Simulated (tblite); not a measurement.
# GFN1-xTB run of HfN2H4ClF (SMILES [NH2][Hf]([NH2])([F])[Cl])

Aim: the energy difference between two shapes of HfN2H4ClF at GFN1-xTB, from 2 runs. The job is set up through a Python script.

The results are computed with tblite 0.8.0.

4 further runs of the same task are left out: 4 set aside as unsound or not needed.

**1. The structure to begin with**

HfN2H4ClF has 9 atoms, charge 0, and is taken as a singlet. As SMILES, `[NH2][Hf]([NH2])([F])[Cl]`. The coordinates come from a PBE0-D4/def2-TZVP relaxation. This is one conformer, not always the lowest.

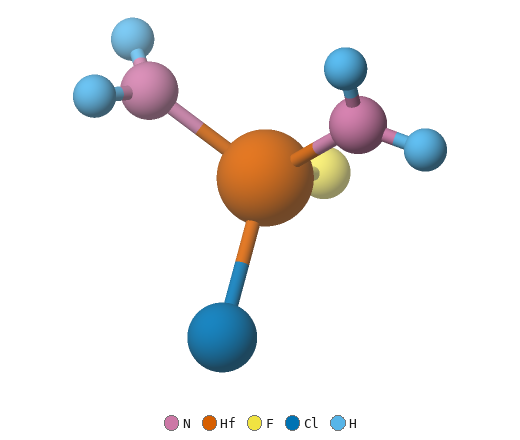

The structure, seen from a chosen angle (nitrogen pink, hafnium orange, fluorine yellow, chlorine blue, hydrogen blue).

**2. Energy and gradient at GFN1-xTB**

input.xyz reads:

```xyz
9

N      1.065000     1.300000    -0.217200
Hf    -0.305800    -0.125200    -0.609100
N     -0.493900    -1.198500     1.092700
F      0.325400    -1.271100    -2.001200
Cl    -2.397900     0.850700    -1.154200
H      2.029200     1.299900    -0.520600
H      0.869500     2.179200     0.242900
H     -0.033400    -1.004200     1.969800
H     -1.058100    -2.030900     1.196900
```

xtb_job.py reads:

```python
import json
import numpy as np
from tblite.interface import Calculator
from tblite.interface import symbols_to_numbers

symbols = list(map(str, np.loadtxt("input.xyz", skiprows=2, usecols=0, dtype=str, ndmin=1)))
numbers = np.array(symbols_to_numbers(symbols))
positions = np.loadtxt("input.xyz", skiprows=2, usecols=(1, 2, 3), ndmin=2) / 0.529177210903

calculator = Calculator("GFN1-xTB", numbers, positions, charge=0, uhf=0)
result = calculator.singlepoint()

print(f"Energy: {result.get('energy') * 627.5095:.8f} kcal/mol")
eps = np.atleast_2d(result.get("orbital-energies")) * 27.211386
occ = np.atleast_2d(result.get("orbital-occupations"))
filled = occ.sum(axis=0) if eps.shape[0] == 1 else occ[0]
homo = np.nonzero(filled > 0.5)[0].max()
print("  MO   occupation   energy/eV")
for i in range(max(0, homo - 4), min(eps.shape[1], homo + 5)):
    print(f"{i + 1:4d} {filled[i]:10.4f} {eps[0, i]:12.4f}")
mu = result.get("dipole") * 2.541746
print(f"Dipole moment: {np.linalg.norm(mu):.4f} D, components " + " ".join(f"{c:.4f}" for c in mu))
q = result.get("charges")
g = result.get("gradient")
print("atom     charge      dE/dx        dE/dy        dE/dz   (Eh/bohr)")
for i, s in enumerate(symbols):
    print(f"{s:<2}{i + 1:<3} {q[i]:9.4f} {g[i, 0]:12.7f} {g[i, 1]:12.7f} {g[i, 2]:12.7f}")
print(f"gradient norm {np.linalg.norm(g):.6f} Eh/bohr")
out = {k: np.asarray(result.get(k)).tolist() for k in ("energy", "gradient", "charges", "dipole", "orbital-energies", "orbital-occupations")}
out.update(symbols=symbols, positions=(positions * 0.529177210903).tolist())
json.dump(out, open("results.json", "w"))
```

The run is started by

```console
$ python xtb_job.py
```

Log:

```text
------------------------------------------------------------
  cycle        total energy    energy error   density error
------------------------------------------------------------
      1     -18.16760699366  -1.8268661E+01   9.1063245E-01
      2     -19.19240741898  -1.0248004E+00   3.4276097E-01
      3     -19.13882060062   5.3586818E-02   2.8642789E-01
      4     -18.53592309848   6.0289750E-01   6.6310797E-01
      5     -19.23314268543  -6.9721959E-01   3.0388130E-02
      6     -19.19381610221   3.9326583E-02   1.1386840E-01
      7     -19.21385095323  -2.0034851E-02   8.4377698E-02
      8     -19.22756009541  -1.3709142E-02   5.0104091E-02
      9     -19.22957359127  -2.0134959E-03   4.0848410E-02
     10     -19.23118567516  -1.6120839E-03   3.0527190E-02
     11     -19.23279988498  -1.6142098E-03   1.6661906E-02
     12     -19.23338598032  -5.8609534E-04   6.5552807E-03
     13     -19.23348182843  -9.5848104E-05   2.1113046E-03
     14     -19.23349179257  -9.9641408E-06   6.9077871E-04
     15     -19.23349298986  -1.1972931E-06   2.8640954E-05
     16     -19.23349299093  -1.0665921E-09   2.0159819E-05
     17     -19.23349299195  -1.0187087E-09   4.3682361E-07
------------------------------------------------------------

 total:                                   0.006 sec
Energy: -12069.19957063 kcal/mol
  MO   occupation   energy/eV
  12     2.0000     -13.0625
  13     2.0000     -12.9284
  14     2.0000     -12.7389
  15     2.0000     -11.2969
  16     2.0000     -11.1972
  17     0.0000      -8.6555
  18     0.0000      -8.5952
  19     0.0000      -7.9427
  20     0.0000      -7.5820
Dipole moment: 4.5295 D, components 2.8226 0.4227 3.5171
atom     charge      dE/dx        dE/dy        dE/dz   (Eh/bohr)
N 1     -0.6687    0.0122266    0.0129516    0.0037913
Hf2      1.2762   -0.0023837    0.0061980    0.0065966
N 3     -0.6675   -0.0008183   -0.0107370    0.0157761
F 4     -0.4654    0.0076581   -0.0138634   -0.0162747
Cl5     -0.4015   -0.0111596    0.0055297   -0.0020180
H 6      0.2347   -0.0033254   -0.0022235   -0.0000369
H 7      0.2303   -0.0021836   -0.0035650   -0.0009461
H 8      0.2282   -0.0006402    0.0023996   -0.0039198
H 9      0.2337    0.0006260    0.0033099   -0.0029685
gradient norm 0.039179 Eh/bohr
```

It took 0.12 s on 1 thread of Intel Xeon 6975P-C (Granite Rapids), shared host.

**3. The distorted shape: energy and one-electron properties at GFN1-xTB**

job.py reads:

```python
import json
import numpy as np
from tblite.interface import Calculator

symbols = ["N", "Hf", "N", "F", "Cl", "H", "H", "H", "H"]
numbers = np.array([7, 72, 7, 9, 17, 1, 1, 1, 1])
positions = np.array([  # bohr
    [1.985624, 2.682311, -0.470461],
    [-0.611126, -0.337745, -1.128269],
    [-0.771779, -2.307898, 2.057626],
    [0.566738, -2.465983, -3.771436],
    [-4.801675, 1.598907, -2.023725],
    [3.667539, 2.425412, -1.103963],
    [1.610702, 4.091934, 0.500736],
    [-0.157437, -1.975461, 3.732294],
    [-1.995139, -4.003007, 2.302242],
])

def energy(solvent=None):
    xtb = Calculator("GFN1-xTB", numbers, positions, charge=0, uhf=0)
    xtb.set("verbosity", 0)
    if solvent:
        xtb.add("gbsa-solvation", solvent)
    return xtb.singlepoint()

wfn = energy()
solvents = ["acetone", "thf", "chcl3", "ether", "methanol", "cs2"]
runs = [energy(s) for s in solvents]
print(f"gas phase: E = {wfn.get('energy'):.8f} Eh, dipole {np.linalg.norm(wfn.get('dipole')) * 2.541746:.3f} D")
print("solvent          dG(solv)/eV   dipole/D")
for s, x in zip(solvents, runs):
    print(f"{s:<14} {(x.get('energy') - wfn.get('energy')) * 27.211386:12.4f} {np.linalg.norm(x.get('dipole')) * 2.541746:12.3f}")
out = {k: np.asarray(wfn.get(k)).tolist() for k in ("energy", "gradient", "charges", "dipole", "orbital-energies", "orbital-occupations")}
out.update(symbols=symbols, positions=(positions * 0.529177210903).tolist(), state_energies=[float(x.get("energy")) for x in runs], state_dipoles=[float(np.linalg.norm(x.get("dipole"))) for x in runs])
json.dump(out, open("results.json", "w"))
```

The run is started by

```console
$ python job.py
```

Log:

```text
gas phase: E = -19.20379570 Eh, dipole 4.740 D
solvent          dG(solv)/eV   dipole/D
acetone             -0.3931        5.186
thf                 -0.5392        5.187
chcl3               -0.3125        5.051
ether               -0.4550        5.105
methanol            -0.4844        5.380
cs2                 -0.4451        5.120
```

Run time: 0.24 s. Hardware: 1 thread of Intel Xeon 6975P-C (Granite Rapids), shared host.

Atomic charges (e):

| atom | Mulliken |
| --- | --- |
| N1 | -0.697 |
| Hf2 | +1.283 |
| N3 | -0.653 |
| F4 | -0.461 |
| Cl5 | -0.421 |
| H6 | +0.243 |
| H7 | +0.248 |
| H8 | +0.242 |
| H9 | +0.216 |

**4. What came out**

At GFN1-xTB:

| quantity | value |
| --- | --- |
| first shape: total energy | -19.23349 Eh |
| first shape: dipole moment | 4.53 D |
| first shape: HOMO energy | -11.20 eV |
| first shape: LUMO energy | -8.66 eV |
| first shape: HOMO–LUMO gap | 2.54 eV |
| first shape: largest force on an atom | 1.168 eV/Å |
| distorted shape: total energy | -19.20380 Eh |
| distorted shape: dipole moment | 4.74 D |
| distorted shape: HOMO energy | -11.10 eV |
| distorted shape: LUMO energy | -8.87 eV |
| distorted shape: HOMO–LUMO gap | 2.23 eV |
| distorted shape: largest force on an atom | 6.771 eV/Å |
| energy change with the atoms displaced | 0.808 eV |

In words: With the atoms displaced the energy rises by 0.81 eV (78.0 kJ/mol). The first shape isn't relaxed at this level, so the change isn't measured from a minimum. The largest force (first shape) is 1.17 eV/Å: the shape isn't a stationary point for this species at this level. Mulliken charges (first shape) run from -0.67 on N1 to +1.28 on Hf2. Mulliken charges (distorted shape) run from -0.70 on N1 to +1.28 on Hf2.
